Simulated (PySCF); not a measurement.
# C$_{2}$H$_{10}$GeN$_{2}$ (GeH2(NHMe)2): what the fields show

The calculation's input:

```
{"job": {"kind": "uv", "xc": "CAM-B3LYP", "basis": "def2-SVPD", "ip": true, "nstates": 15}, "charge": 0, "multiplicity": 1}
Ge     1.046412    -0.240694     0.033125
H      1.309994     0.006867     1.531834
H      2.364952    -0.362474    -0.770315
N     -0.048859     1.148447    -0.456820
C      0.116842     2.487847     0.050830
H     -0.365144     1.125097    -1.421158
H     -0.827249     3.057340    -0.010865
H      0.389209     2.450380     1.118548
H      0.897416     3.091196    -0.457516
N      0.204247    -1.833977    -0.219117
C     -1.111042    -2.109135     0.303264
H      0.423066    -2.326161    -1.077396
H     -1.274072    -3.195190     0.413981
H     -1.213150    -1.671079     1.309215
H     -1.945384    -1.704566    -0.303628
```

Command:

```sh
OMP_NUM_THREADS=1 python probes_run.py task.json out
```

Geometry: PBE0-D3(BJ)/def2-SVP.

All numbers below come from PySCF, CAM-B3LYP/def2-SVPD, SCF density, gas phase.

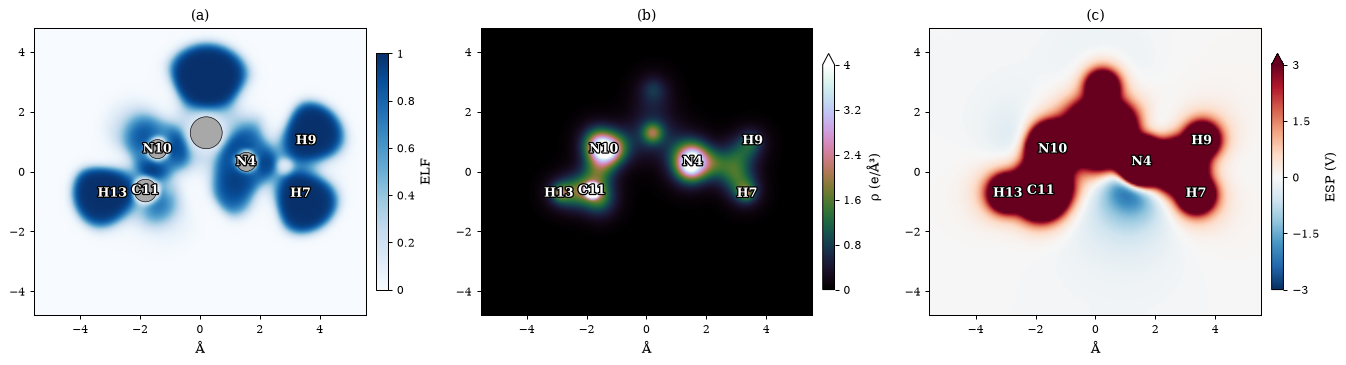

Figure 1. (a) ELF; (b) electron density; (c) electrostatic potential on the plane of atoms N10, C11 and H13. Grey discs cover the atomic cores in the ELF map.

**Describe what can be read from this map.**

- Atoms in the plane: N, H and C.
- C–N (1.44 Å): the density is about 1.9 e/Å³ at the midpoint; the ELF peaks at about 0.95 between the atoms; a covalent bond.
- C–H (1.10 Å): the density is about 1.9 e/Å³ at the midpoint; the ELF climbs to about 1 towards the hydrogen, as it does in any bond to H; a covalent bond by its length.
- The ELF also peaks beside N4, away from the bonds: lone-pair regions.
- In this plane, outside the dense part of the molecule, the potential is most negative (−2.1 V) near N4.

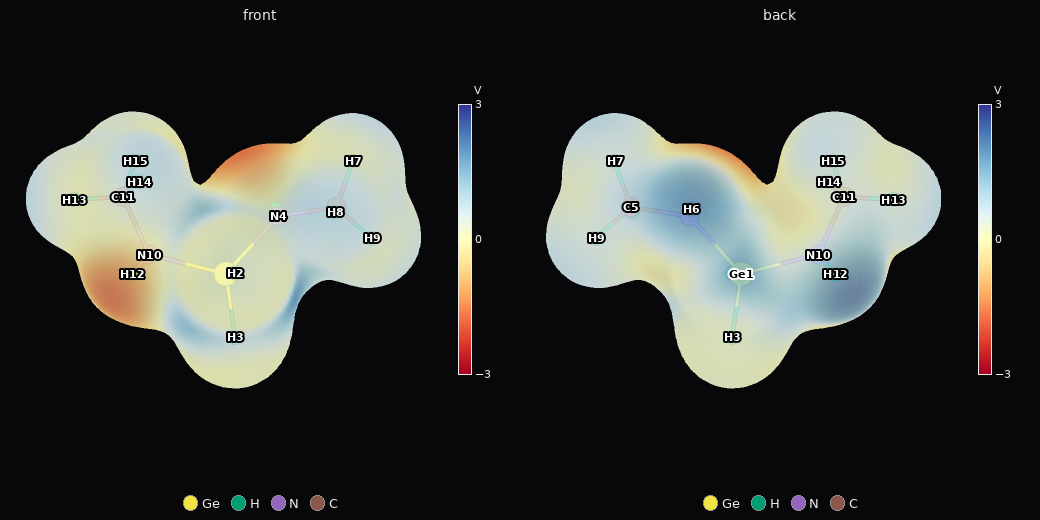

Figure 2. The electrostatic potential painted on the density surface at 0.004 e/bohr³, seen from the front and from behind; the colour scale runs from red (negative) to blue (positive).

**Which sites attract a positive test charge, and which a negative one?**

A positive charge is drawn to the negative regions and a negative charge to the positive ones. The most negative region (about −1.6 V) lies over N4 and N10, the most positive (about +2.0 V) over H6 and H12.

**How polar is the molecule by this calculation?**

Its dipole moment is 1.14 D.

The TDDFT CAM-B3LYP/def2-SVPD run behind this (15 atoms in its input) took 2.4 min of wall time on one thread of Arm Neoverse V2, with a peak memory of 1.1 GiB. The host was shared, so the time is rough.
